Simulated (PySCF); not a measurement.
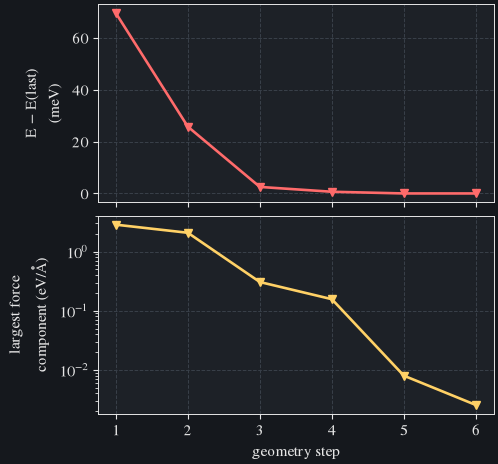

History of a geometry optimisation. The start has point group C2v, which is kept. A held symmetry can leave a saddle point.

The run: RuN2 molecule, by RKS-based PBE0, Ru def2-TZVP with ECP28, N def2-TZVP; non-relativistic Hamiltonian with scalar-relativistic core potentials; density fitting (PySCF).

**How did it end, and what did it gain?**

The optimisation met its thresholds at geometry 6, counting the start as the first. The energy fell by about 70 meV from the first step to the last. The largest force component goes from about 2.9 eV/Å at the start to 2.5 × 10⁻³ eV/Å at the end.

The PySCF run behind this (3 atoms in its input) took 5.8 s of wall time on 4 threads (processor not recorded).
